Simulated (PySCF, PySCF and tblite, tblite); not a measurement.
# C₆H₁₀O₂: a path driven as ring inversion, and NMR exchange, part 2 of 3

PySCF and tblite. Atoms count from 0. Earlier steps stand in the parts before.

### Step 12. Shieldings, start: PBE0/pcSseg-1 in water

What the job is given:

```
{"job": {"kind": "nmr", "xc": "PBE0", "basis": "pcSseg-1", "solvent": "water", "pop": false}, "charge": 0, "multiplicity": 1}
O     -1.274698    -2.471159    -0.491510
C     -0.715816    -1.448539    -0.179245
C      0.681368    -1.146077    -0.677466
C      1.490815    -0.114544     0.104494
C      1.031147     1.330150    -0.115113
O     -0.125542     1.690981     0.599039
C     -1.296444     1.024172     0.203247
C     -1.387943    -0.425523     0.705931
H      0.574871    -0.813886    -1.716213
H      1.218780    -2.097146    -0.712896
H      1.463896    -0.338511     1.171989
H      2.530637    -0.180654    -0.222112
H      0.879633     1.507763    -1.192053
H      1.800005     2.017942     0.245972
H     -2.109492     1.602224     0.650321
H     -1.408047     1.053717    -0.890704
H     -0.926497    -0.470717     1.695755
H     -2.435432    -0.713875     0.808907
```

What it wrote:

```text
coarse grid: 14888 points
cycle   1  E = -384.3998096563  dE =  1.176e+00  |g| = 8.888e-01  |ddm| = 3.732e+00
cycle   2  E = -384.1110990967  dE =  2.887e-01  |g| = 1.540e+00  |ddm| = 1.995e+00
cycle   3  E = -384.5410668239  dE = -4.300e-01  |g| = 1.792e-01  |ddm| = 1.451e+00
cycle   4  E = -384.5473842919  dE = -6.317e-03  |g| = 6.570e-02  |ddm| = 1.750e-01
cycle   5  E = -384.5481373572  dE = -7.531e-04  |g| = 1.788e-02  |ddm| = 5.538e-02
cycle   6  E = -384.5481936376  dE = -5.628e-05  |g| = 5.397e-03  |ddm| = 1.586e-02
cycle   7  E = -384.5481988963  dE = -5.259e-06  |g| = 9.142e-04  |ddm| = 3.817e-03
final grid: 143384 points
cycle   8  E = -384.6203213798  dE = -6.076e-05  |g| = 1.565e-02  |ddm| = 3.951e-02
cycle   9  E = -384.6202375050  dE =  8.387e-05  |g| = 2.652e-02  |ddm| = 2.875e-02
cycle  10  E = -384.6203678829  dE = -1.304e-04  |g| = 2.585e-03  |ddm| = 1.898e-02
cycle  11  E = -384.6203691129  dE = -1.230e-06  |g| = 4.748e-04  |ddm| = 1.871e-03
cycle  12  E = -384.6203691467  dE = -3.381e-08  |g| = 1.874e-04  |ddm| = 4.481e-04
cycle  13  E = -384.6203691533  dE = -6.578e-09  |g| = 4.439e-05  |ddm| = 1.870e-04
cycle  14  E = -384.6203691537  dE = -4.147e-10  |g| = 5.297e-06  |ddm| = 4.533e-05
converged SCF energy = -384.6203691537

GIAO shielding tensors (ppm)
atom      isotropic    diamagn.    paramagn.     s11        s22        s33       span
  0 O     -293.451     399.532    -692.983   -832.141   -368.262    320.050   1152.191
  1 C      -38.706     249.250    -287.957   -107.399   -100.377     91.657    199.056
  2 C      140.043     251.245    -111.202    127.366    134.156    158.606     31.240
  3 C      156.188     249.901     -93.713    144.939    155.570    168.055     23.116
  4 C      108.479     244.382    -135.903     81.596     97.666    146.175     64.579
  5 O      268.657     397.000    -128.343    221.653    286.212    298.107     76.454
  6 C      117.264     245.597    -128.332     86.256     99.473    166.064     79.808
  7 C      133.547     251.689    -118.142    115.907    133.144    151.589     35.682
  8 H       28.988      30.343      -1.356     26.045     28.044     32.874      6.829
  9 H       28.999      29.926      -0.928     24.296     28.454     34.246      9.950
 10 H       29.641      31.102      -1.460     27.223     27.579     34.121      6.898
 11 H       29.935      29.693       0.242     24.605     28.550     36.652     12.047
 12 H       27.998      29.833      -1.836     23.235     28.103     32.655      9.419
 13 H       27.215      28.710      -1.496     22.258     27.219     32.167      9.908
 14 H       27.379      28.522      -1.143     21.928     27.032     33.176     11.248
 15 H       27.995      30.062      -2.067     24.088     27.467     32.428      8.340
 16 H       28.494      30.178      -1.684     25.904     27.895     31.683      5.779
 17 H       29.291      30.064      -0.773     25.032     28.721     34.121      9.089
```

It took 30 s on 1 thread of Intel Xeon Platinum 8488C, shared host; peak memory 1 GiB.

This run: HOMO -7.18 eV, LUMO -0.43 eV; dipole 2.89 D.

### Step 13. Shieldings, saddle of leg 1: PBE0/pcSseg-1 in water

What the job is given:

```
{"job": {"kind": "nmr", "xc": "PBE0", "basis": "pcSseg-1", "solvent": "water", "pop": false}, "charge": 0, "multiplicity": 1}
O     -1.176324    -2.564055    -0.137250
C     -0.679564    -1.470471    -0.055854
C      0.578693    -1.079975    -0.794230
C      1.466425    -0.174823     0.057253
C      1.099741     1.316860     0.009009
O     -0.239539     1.744842    -0.176650
C     -1.387495     0.937201    -0.018157
C     -1.276495    -0.360423     0.781460
H      0.289528    -0.561056    -1.712145
H      1.108803    -1.989504    -1.081799
H      1.459512    -0.538356     1.086723
H      2.496930    -0.249519    -0.295027
H      1.634924     1.779145    -0.830025
H      1.471633     1.787233     0.932339
H     -2.116484     1.591985     0.475352
H     -1.784656     0.697763    -1.017757
H     -0.671492    -0.200975     1.675448
H     -2.274141    -0.665873     1.101308
```

What it wrote:

```text
coarse grid: 14888 points
cycle   1  E = -384.3832950693  dE =  1.170e+00  |g| = 8.894e-01  |ddm| = 3.725e+00
cycle   2  E = -384.0981337719  dE =  2.852e-01  |g| = 1.536e+00  |ddm| = 1.998e+00
cycle   3  E = -384.5236761169  dE = -4.255e-01  |g| = 1.802e-01  |ddm| = 1.446e+00
cycle   4  E = -384.5300066299  dE = -6.331e-03  |g| = 6.629e-02  |ddm| = 1.736e-01
cycle   5  E = -384.5307663146  dE = -7.597e-04  |g| = 1.771e-02  |ddm| = 5.461e-02
cycle   6  E = -384.5308219538  dE = -5.564e-05  |g| = 5.393e-03  |ddm| = 1.583e-02
cycle   7  E = -384.5308272517  dE = -5.298e-06  |g| = 8.971e-04  |ddm| = 3.975e-03
final grid: 143384 points
cycle   8  E = -384.6029739379  dE = -5.262e-05  |g| = 1.565e-02  |ddm| = 4.032e-02
cycle   9  E = -384.6028869900  dE =  8.695e-05  |g| = 2.679e-02  |ddm| = 2.907e-02
cycle  10  E = -384.6030205789  dE = -1.336e-04  |g| = 2.583e-03  |ddm| = 1.930e-02
cycle  11  E = -384.6030218107  dE = -1.232e-06  |g| = 4.609e-04  |ddm| = 1.854e-03
cycle  12  E = -384.6030218429  dE = -3.216e-08  |g| = 1.776e-04  |ddm| = 4.591e-04
cycle  13  E = -384.6030218487  dE = -5.876e-09  |g| = 4.206e-05  |ddm| = 1.732e-04
cycle  14  E = -384.6030218491  dE = -3.658e-10  |g| = 5.405e-06  |ddm| = 4.297e-05
converged SCF energy = -384.6030218491

GIAO shielding tensors (ppm)
atom      isotropic    diamagn.    paramagn.     s11        s22        s33       span
  0 O     -288.496     399.042    -687.538   -820.038   -361.721    316.271   1136.309
  1 C      -37.247     249.662    -286.909   -107.736    -97.685     93.679    201.415
  2 C      145.888     252.645    -106.758    128.754    139.802    169.108     40.354
  3 C      157.682     250.749     -93.068    140.837    163.148    169.060     28.223
  4 C      116.879     239.766    -122.887     83.243    104.899    162.495     79.252
  5 O      317.980     396.030     -78.050    254.186    280.369    419.385    165.199
  6 C      118.020     242.581    -124.562     84.538    102.894    166.626     82.088
  7 C      141.085     253.630    -112.545    121.605    140.597    161.054     39.449
  8 H       28.721      30.641      -1.920     25.505     27.955     32.704      7.199
  9 H       29.272      30.301      -1.029     24.624     28.495     34.695     10.071
 10 H       29.316      31.644      -2.327     26.548     27.167     34.235      7.687
 11 H       29.607      29.756      -0.149     24.721     27.802     36.299     11.577
 12 H       27.305      28.560      -1.255     21.587     27.264     33.064     11.477
 13 H       27.096      28.327      -1.231     22.195     26.861     32.232     10.037
 14 H       27.236      28.051      -0.815     21.513     26.989     33.205     11.692
 15 H       27.316      29.413      -2.097     23.112     26.293     32.544      9.432
 16 H       28.163      30.804      -2.640     24.843     28.187     31.460      6.617
 17 H       29.527      29.960      -0.433     25.128     28.722     34.730      9.603
```

Run time: 30 s. Hardware: 1 thread of Intel Xeon Platinum 8488C, shared host; peak memory 1 GiB.

In short: HOMO -7.03 eV, LUMO -0.41 eV; dipole 2.77 D.

### Step 14. Single-point energy, minimum 1: PBE0/pcSseg-1 in water

What the job is given:

```
{"job": {"kind": "sp", "xc": "PBE0", "basis": "pcSseg-1", "solvent": "water", "pop": false}, "charge": 0, "multiplicity": 1}
O     -1.314809    -2.411068    -0.538733
C     -0.700729    -1.429631    -0.204368
C      0.704747    -1.162254    -0.696264
C      1.501032    -0.144896     0.117208
C      0.973690     1.291766    -0.106763
O     -0.277539     1.336089    -0.752184
C     -1.378663     0.994698     0.049117
C     -1.289102    -0.386659     0.722046
H      0.603754    -0.796227    -1.723126
H      1.231708    -2.117443    -0.744389
H      1.471491    -0.410752     1.175191
H      2.545636    -0.187738    -0.194343
H      1.641276     1.830826    -0.783235
H      0.931740     1.840611     0.844800
H     -1.530935     1.757475     0.829595
H     -2.231034     1.017749    -0.634138
H     -0.662602    -0.325848     1.613606
H     -2.289100    -0.699696     1.024018
```

What it wrote:

```text
coarse grid: 14888 points
cycle   1  E = -384.3984064526  dE =  1.177e+00  |g| = 8.826e-01  |ddm| = 3.743e+00
cycle   2  E = -384.1153904508  dE =  2.830e-01  |g| = 1.526e+00  |ddm| = 2.013e+00
cycle   3  E = -384.5373162536  dE = -4.219e-01  |g| = 1.786e-01  |ddm| = 1.465e+00
cycle   4  E = -384.5435403389  dE = -6.224e-03  |g| = 6.671e-02  |ddm| = 1.754e-01
cycle   5  E = -384.5443196165  dE = -7.793e-04  |g| = 1.777e-02  |ddm| = 5.716e-02
cycle   6  E = -384.5443748712  dE = -5.525e-05  |g| = 5.530e-03  |ddm| = 1.700e-02
cycle   7  E = -384.5443803823  dE = -5.511e-06  |g| = 9.044e-04  |ddm| = 3.959e-03
final grid: 143384 points
cycle   8  E = -384.6157852691  dE = -4.719e-05  |g| = 1.497e-02  |ddm| = 4.031e-02
cycle   9  E = -384.6157062272  dE =  7.904e-05  |g| = 2.556e-02  |ddm| = 2.801e-02
cycle  10  E = -384.6158281577  dE = -1.219e-04  |g| = 2.528e-03  |ddm| = 1.860e-02
cycle  11  E = -384.6158293599  dE = -1.202e-06  |g| = 3.851e-04  |ddm| = 1.781e-03
cycle  12  E = -384.6158293806  dE = -2.071e-08  |g| = 1.816e-04  |ddm| = 4.390e-04
cycle  13  E = -384.6158293867  dE = -6.154e-09  |g| = 3.634e-05  |ddm| = 1.762e-04
cycle  14  E = -384.6158293870  dE = -2.739e-10  |g| = 5.095e-06  |ddm| = 4.229e-05
converged SCF energy = -384.6158293870
```

It took 17 s on 1 thread of Intel Xeon Platinum 8488C, shared host; peak memory 0.69 GiB.

In short: HOMO -7.13 eV, LUMO -0.44 eV; dipole 4.36 D.

**Single-point energy, saddle of leg 2: PBE0/pcSseg-1 in water**

What the job is given:

```
{"job": {"kind": "sp", "xc": "PBE0", "basis": "pcSseg-1", "solvent": "water", "pop": false}, "charge": 0, "multiplicity": 1}
O     -1.452287    -1.911880    -1.096536
C     -0.745788    -1.262184    -0.369696
C      0.761822    -1.333300    -0.472975
C      1.620440    -0.085691    -0.170555
C      0.900769     1.267347     0.034783
O     -0.307447     1.406885    -0.674947
C     -1.445221     1.036276     0.064737
C     -1.312210    -0.357001     0.700217
H      0.981053    -1.696675    -1.478630
H      1.045792    -2.135364     0.216614
H      2.226403    -0.263490     0.719647
H      2.309236     0.032265    -1.007051
H      1.557323     2.062205    -0.333348
H      0.727479     1.452034     1.102984
H     -1.648734     1.781892     0.850174
H     -2.267051     1.041775    -0.654062
H     -0.652599    -0.327427     1.566976
H     -2.298981    -0.707667     1.001667
```

What it wrote:

```text
coarse grid: 14888 points
cycle   1  E = -384.3933268649  dE =  1.168e+00  |g| = 8.813e-01  |ddm| = 3.734e+00
cycle   2  E = -384.1126674810  dE =  2.807e-01  |g| = 1.523e+00  |ddm| = 1.996e+00
cycle   3  E = -384.5315421907  dE = -4.189e-01  |g| = 1.774e-01  |ddm| = 1.439e+00
cycle   4  E = -384.5376466620  dE = -6.104e-03  |g| = 6.655e-02  |ddm| = 1.757e-01
cycle   5  E = -384.5384104863  dE = -7.638e-04  |g| = 1.796e-02  |ddm| = 5.684e-02
cycle   6  E = -384.5384678116  dE = -5.733e-05  |g| = 5.277e-03  |ddm| = 1.661e-02
cycle   7  E = -384.5384729080  dE = -5.096e-06  |g| = 8.817e-04  |ddm| = 3.783e-03
final grid: 143384 points
cycle   8  E = -384.6102437655  dE = -3.830e-05  |g| = 1.573e-02  |ddm| = 3.646e-02
cycle   9  E = -384.6101564239  dE =  8.734e-05  |g| = 2.694e-02  |ddm| = 2.895e-02
cycle  10  E = -384.6102905504  dE = -1.341e-04  |g| = 2.533e-03  |ddm| = 1.938e-02
cycle  11  E = -384.6102917476  dE = -1.197e-06  |g| = 4.020e-04  |ddm| = 1.782e-03
cycle  12  E = -384.6102917709  dE = -2.331e-08  |g| = 1.727e-04  |ddm| = 4.327e-04
cycle  13  E = -384.6102917767  dE = -5.747e-09  |g| = 3.317e-05  |ddm| = 1.692e-04
cycle  14  E = -384.6102917769  dE = -2.292e-10  |g| = 5.084e-06  |ddm| = 3.882e-05
converged SCF energy = -384.6102917769
```

Wall time 17 s (1 thread of Intel Xeon Platinum 8488C, shared host); peak memory 0.69 GiB.

Key values: HOMO -7.24 eV, LUMO -0.37 eV; dipole 4.88 D.

### Step 15. Single-point energy, minimum 2: PBE0/pcSseg-1 in water

What the job is given:

```
{"job": {"kind": "sp", "xc": "PBE0", "basis": "pcSseg-1", "solvent": "water", "pop": false}, "charge": 0, "multiplicity": 1}
O     -1.160407    -1.790195    -1.310941
C     -0.643771    -1.260289    -0.363415
C      0.833687    -1.382000    -0.053081
C      1.574578    -0.105104    -0.469946
C      0.970645     1.178679     0.109902
O     -0.250002     1.512834    -0.518272
C     -1.429412     1.074382     0.110134
C     -1.413242    -0.385176     0.607498
H      1.243801    -2.228479    -0.605893
H      0.969838    -1.553929     1.016422
H      2.615994    -0.181448    -0.153307
H      1.549556    -0.016934    -1.557331
H      1.646791     2.012768    -0.105795
H      0.852008     1.105482     1.197756
H     -1.667662     1.730486     0.963073
H     -2.201217     1.196894    -0.653111
H     -0.960258    -0.440000     1.597479
H     -2.444861    -0.732127     0.669279
```

What it wrote:

```text
coarse grid: 14888 points
cycle   1  E = -384.3985672502  dE =  1.162e+00  |g| = 8.818e-01  |ddm| = 3.708e+00
cycle   2  E = -384.1199880965  dE =  2.786e-01  |g| = 1.521e+00  |ddm| = 1.908e+00
cycle   3  E = -384.5369307266  dE = -4.169e-01  |g| = 1.783e-01  |ddm| = 1.361e+00
cycle   4  E = -384.5431453169  dE = -6.215e-03  |g| = 6.629e-02  |ddm| = 1.721e-01
cycle   5  E = -384.5439066000  dE = -7.613e-04  |g| = 1.806e-02  |ddm| = 5.510e-02
cycle   6  E = -384.5439642109  dE = -5.761e-05  |g| = 5.365e-03  |ddm| = 1.661e-02
cycle   7  E = -384.5439694546  dE = -5.244e-06  |g| = 8.981e-04  |ddm| = 3.832e-03
final grid: 143384 points
cycle   8  E = -384.6165241854  dE = -6.377e-05  |g| = 1.568e-02  |ddm| = 4.463e-02
cycle   9  E = -384.6164378948  dE =  8.629e-05  |g| = 2.680e-02  |ddm| = 2.824e-02
cycle  10  E = -384.6165713081  dE = -1.334e-04  |g| = 2.602e-03  |ddm| = 1.856e-02
cycle  11  E = -384.6165725502  dE = -1.242e-06  |g| = 5.067e-04  |ddm| = 1.852e-03
cycle  12  E = -384.6165725894  dE = -3.925e-08  |g| = 1.890e-04  |ddm| = 5.156e-04
cycle  13  E = -384.6165725961  dE = -6.624e-09  |g| = 4.800e-05  |ddm| = 1.936e-04
cycle  14  E = -384.6165725966  dE = -4.833e-10  |g| = 5.516e-06  |ddm| = 4.930e-05
converged SCF energy = -384.6165725966
```

It took 17 s on 1 thread of Intel Xeon Platinum 8488C, shared host; peak memory 0.71 GiB.

Key values: HOMO -7.22 eV, LUMO -0.54 eV; dipole 4.79 D.

**Single-point energy, saddle of leg 3: PBE0/pcSseg-1 in water**

What the job is given:

```
{"job": {"kind": "sp", "xc": "PBE0", "basis": "pcSseg-1", "solvent": "water", "pop": false}, "charge": 0, "multiplicity": 1}
O     -0.962886    -1.820504    -1.432034
C     -0.610433    -1.260714    -0.428112
C      0.824203    -1.292668     0.057527
C      1.578982    -0.095466    -0.529436
C      0.993099     1.240087    -0.069523
O     -0.310562     1.466265    -0.562034
C     -1.367543     1.068080     0.270853
C     -1.566621    -0.463208     0.438453
H      1.290791    -2.214331    -0.293849
H      0.865049    -1.258313     1.147209
H      2.626490    -0.142944    -0.227701
H      1.527249    -0.139565    -1.618406
H      1.604034     2.055139    -0.471715
H      1.003785     1.306162     1.027720
H     -1.248853     1.529979     1.263340
H     -2.251946     1.496284    -0.205232
H     -1.410196    -0.746424     1.480243
H     -2.584642    -0.727858     0.152699
```

What it wrote:

```text
coarse grid: 14888 points
cycle   1  E = -384.3993134656  dE =  1.160e+00  |g| = 8.791e-01  |ddm| = 3.708e+00
cycle   2  E = -384.1219405485  dE =  2.774e-01  |g| = 1.517e+00  |ddm| = 1.925e+00
cycle   3  E = -384.5369764281  dE = -4.150e-01  |g| = 1.771e-01  |ddm| = 1.373e+00
cycle   4  E = -384.5431296597  dE = -6.153e-03  |g| = 6.572e-02  |ddm| = 1.720e-01
cycle   5  E = -384.5438762323  dE = -7.466e-04  |g| = 1.833e-02  |ddm| = 5.522e-02
cycle   6  E = -384.5439357193  dE = -5.949e-05  |g| = 5.318e-03  |ddm| = 1.693e-02
cycle   7  E = -384.5439408749  dE = -5.156e-06  |g| = 8.916e-04  |ddm| = 3.800e-03
final grid: 143384 points
cycle   8  E = -384.6152573378  dE = -3.511e-05  |g| = 1.566e-02  |ddm| = 3.504e-02
cycle   9  E = -384.6151697773  dE =  8.756e-05  |g| = 2.689e-02  |ddm| = 2.825e-02
cycle  10  E = -384.6153041073  dE = -1.343e-04  |g| = 2.569e-03  |ddm| = 1.871e-02
cycle  11  E = -384.6153053268  dE = -1.219e-06  |g| = 4.008e-04  |ddm| = 1.795e-03
cycle  12  E = -384.6153053501  dE = -2.333e-08  |g| = 1.747e-04  |ddm| = 4.372e-04
cycle  13  E = -384.6153053560  dE = -5.854e-09  |g| = 3.299e-05  |ddm| = 1.708e-04
cycle  14  E = -384.6153053562  dE = -2.270e-10  |g| = 5.818e-06  |ddm| = 3.553e-05
converged SCF energy = -384.6153053562
```

Wall time 16 s (1 thread of Intel Xeon Platinum 8488C, shared host); peak memory 0.68 GiB.

Key values: HOMO -7.26 eV, LUMO -0.51 eV; dipole 4.96 D.

### Step 16. The path in numbers

What the job is given:

```
{"job": {"smiles": "O=C1CCCOCC1", "charge": 0, "mult": 1, "motion": "ring", "what": "7-membered ring", "atoms": [1, 2, 3, 4, 5, 6, 7], "ring": [1, 2, 3, 4, 5, 6, 7], "study": "path", "level": {"kind": "nmr", "xc": "PBE0", "basis": "pcSseg-1", "solvent": "water"}, "fields": [200, 360, 800], "first": 3, "seed": 568, "kind": "path"}, "charge": 0, "multiplicity": 1}
O     -1.274698    -2.471159    -0.491510
C     -0.715816    -1.448539    -0.179245
C      0.681368    -1.146077    -0.677466
C      1.490815    -0.114544     0.104494
C      1.031147     1.330150    -0.115113
O     -0.125542     1.690981     0.599039
C     -1.296444     1.024172     0.203247
C     -1.387943    -0.425523     0.705931
H      0.574871    -0.813886    -1.716213
H      1.218780    -2.097146    -0.712896
H      1.463896    -0.338511     1.171989
H      2.530637    -0.180654    -0.222112
H      0.879633     1.507763    -1.192053
H      1.800005     2.017942     0.245972
H     -2.109492     1.602224     0.650321
H     -1.408047     1.053717    -0.890704
H     -0.926497    -0.470717     1.695755
H     -2.435432    -0.713875     0.808907
```

What it wrote:

```text
stationary points (kcal/mol above the start)
  n  kind          group   xTB      DFT    lowest mode
  0  minimum      C1       0.00     0.00      22.3
  1  saddle       C1       9.71    10.84    -256.3
  2  intermediate C1       2.38     2.75      44.7
  3  saddle       C1       7.26     6.34    -173.0
  4  intermediate C1       2.64     2.33      85.9
  5  saddle       C1       3.27     3.19     -93.1
  6  minimum      C1       0.00     0.00      25.1

GFN2-xTB energies: T/K, barrier G, reaction G (kcal/mol), k forward, k back (1/s)
 150.00     9.53     0.01     0.0818     0.0856
 200.00     9.59     0.02        274        288
 250.00     9.67     0.03   3.59e+04   3.78e+04
 298.15     9.76     0.03   8.33e+05   8.77e+05
 350.00     9.87     0.04   9.26e+06   9.76e+06
 400.00     9.99     0.04   5.18e+07   5.46e+07
 500.00    10.27     0.05   5.63e+08   5.95e+08

PBE0/pcSseg-1 + D3(BJ), IEF-PCM water energies: T/K, barrier G, reaction G (kcal/mol), k forward, k back (1/s)
 150.00    10.65     0.01    0.00188    0.00197
 200.00    10.71     0.02       16.3       17.1
 250.00    10.79     0.02   3.82e+03   4.02e+03
 298.15    10.88     0.03    1.3e+05   1.37e+05
 350.00    11.00     0.04   1.97e+06   2.08e+06
 400.00    11.12     0.04   1.39e+07   1.46e+07
 500.00    11.40     0.05   2.12e+08   2.23e+08
```

Barriers by level (kcal/mol; entropies in cal/(mol K)). Zero-point and thermal terms come from xTB in every row. ΔG‡ leaves symmetry out; the rate counts equivalent paths (a factor of 2) and all 3 saddles; effective ΔG‡, where given, is the barrier that would give that rate by Eyring's equation alone:

```
                                level    ΔE‡  with zero-point    ΔH‡   ΔS‡  ΔG‡ (298 K)  ΔE of reaction  k at 298 K (1/s)  effective ΔG‡
                             GFN2-xTB   9.71             9.43   9.13  -2.1         9.76            0.00           8.3e+05           9.38
PBE0/pcSseg-1 + D3(BJ), IEF-PCM water  10.84            10.56  10.26  -2.1        10.88            0.00           1.3e+05          10.47
```

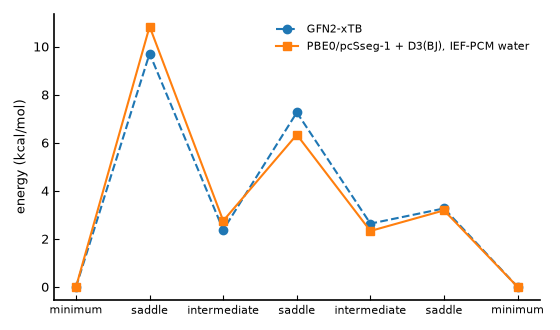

The xTB stationary points, at both levels.

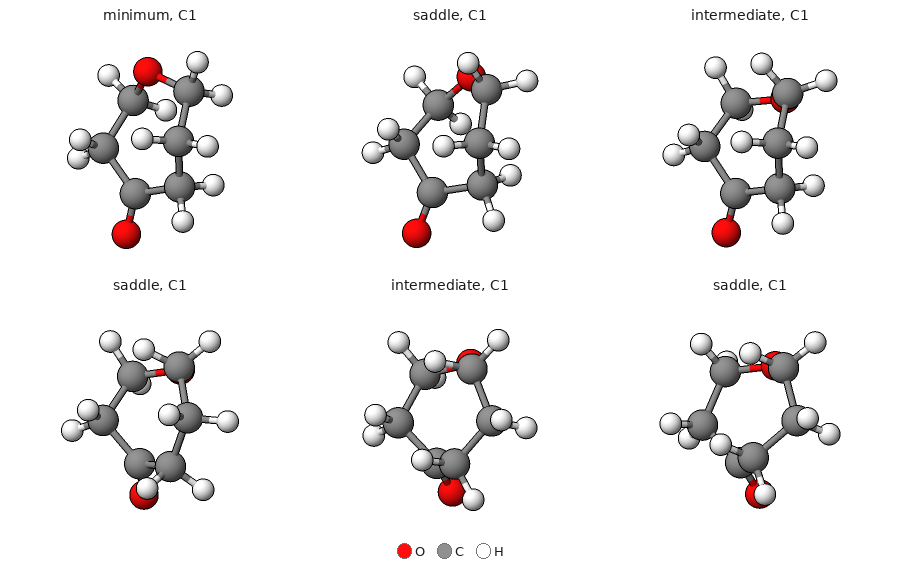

The stationary points in order.

Sites that the driver pairs across this motion, and where their lines would merge (no couplings; faster rotations or exchange between molecules can average them sooner):

```
nucleus  sites: shielding (ppm)  proton frequency (MHz)  spread (Hz)  coalescence (K)  lines at 298 K
     ¹H  H16: 28.49; H17: 29.29                     200          160              226               1
     ¹H  H16: 28.49; H17: 29.29                     360          287              231               1
     ¹H  H16: 28.49; H17: 29.29                     800          638              239               1
     ¹H  H12: 28.00; H13: 27.21                     200          157              225               1
     ¹H  H12: 28.00; H13: 27.21                     360          282              231               1
     ¹H  H12: 28.00; H13: 27.21                     800          626              239               1
     ¹H  H14: 27.38; H15: 28.00                     200          123              223               1
     ¹H  H14: 27.38; H15: 28.00                     360          222              229               1
     ¹H  H14: 27.38; H15: 28.00                     800          493              236               1
     ¹H  H10: 29.64; H11: 29.93                     200           59              216               1
     ¹H  H10: 29.64; H11: 29.93                     360          106              222               1
     ¹H  H10: 29.64; H11: 29.93                     800          235              229               1
```

(Part 2 of 3 ends here.)
